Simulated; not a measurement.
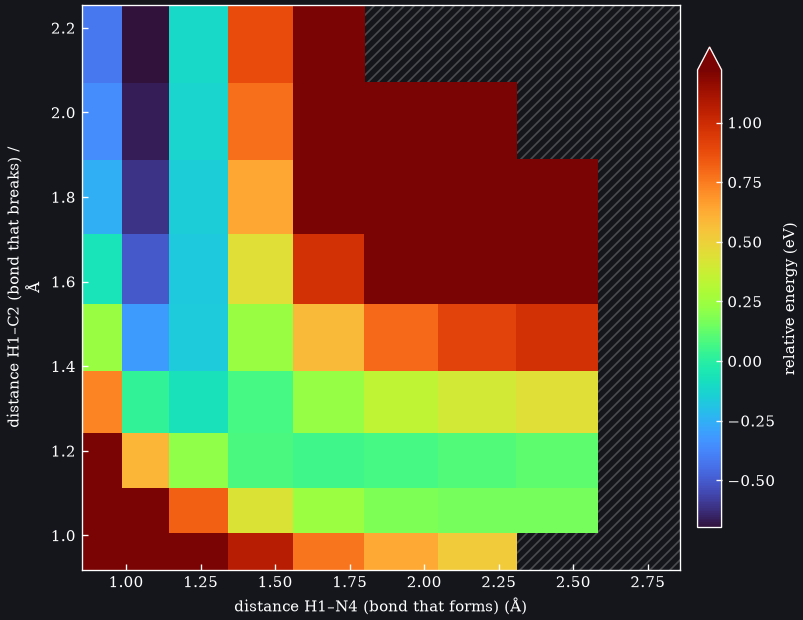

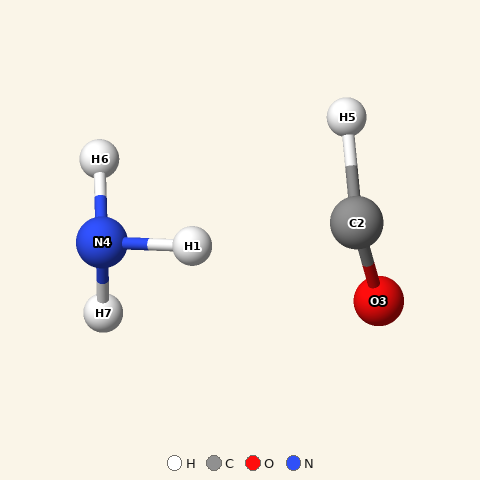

Energy landscape of the reacting system CH4NO (fragments CH₂O + H₂N where the first distance is long, H₃N + CHO where the second is long), spin multiplicity 2. 
- Coordinates scanned: (1) distance H1–N4 (bond that forms); (2) distance H1–C2 (bond that breaks).
- Relaxed at each point: all other coordinates.
- Grid: 9 × 9 points. At 14 points there is no value.
- Points are written as (first, second).
- All energies are given in eV relative to a guessed transition structure relaxed with its forming and breaking bonds held.
- Computed with UKS r2SCAN-D4/def2-SVP.

The picture shows one coloured cell a grid point, one colour for all values above the top of the scale, hatched blanks where no value was computed. The second picture is the structure at the lowest point.

**Summarise what can be read from the map.**

The lowest grid point is at (1.052 Å, 2.163 Å), −0.70 eV from a guessed transition structure relaxed with its forming and breaking bonds held. It lies in a valley that leaves the map towards separated partners. Some other grid points that lie below all their computed neighbours, which need not make them true minima: (1.675 Å, 1.175 Å) (0.76 eV higher). The highest grid point, (0.918 Å, 0.963 Å), lies 4.53 eV above the lowest.

The values on the grid:

| second ↓, first → | 0.918 | 1.052 | 1.236 | 1.446 | 1.675 | 1.918 | 2.174 | 2.441 | 2.718 |
| --- | --- | --- | --- | --- | --- | --- | --- | --- | --- |
| 2.163 | −0.41 | −0.70 | −0.11 | 0.88 | 1.83 | – | – | – | – |
| 1.979 | −0.36 | −0.67 | −0.13 | 0.78 | 1.63 | 2.21 | 2.52 | – | – |
| 1.801 | −0.25 | −0.61 | −0.15 | 0.64 | 1.34 | 1.80 | 2.04 | 2.15 | – |
| 1.630 | −0.07 | −0.50 | −0.17 | 0.44 | 0.98 | 1.31 | 1.48 | 1.57 | – |
| 1.468 | 0.24 | −0.31 | −0.16 | 0.23 | 0.58 | 0.80 | 0.91 | 0.97 | – |
| 1.315 | 0.73 | 0.02 | −0.07 | 0.07 | 0.23 | 0.34 | 0.40 | 0.45 | – |
| 1.175 | 1.50 | 0.59 | 0.22 | 0.08 | 0.06 | 0.07 | 0.10 | 0.12 | – |
| 1.052 | 2.61 | 1.49 | 0.82 | 0.43 | 0.25 | 0.18 | 0.16 | 0.16 | – |
| 0.963 | 3.83 | 2.54 | 1.65 | 1.07 | 0.77 | 0.64 | 0.52 | – | – |

Time for the 67 points that were run: 39 min on 1 thread of Arm Neoverse V2, on a shared host.
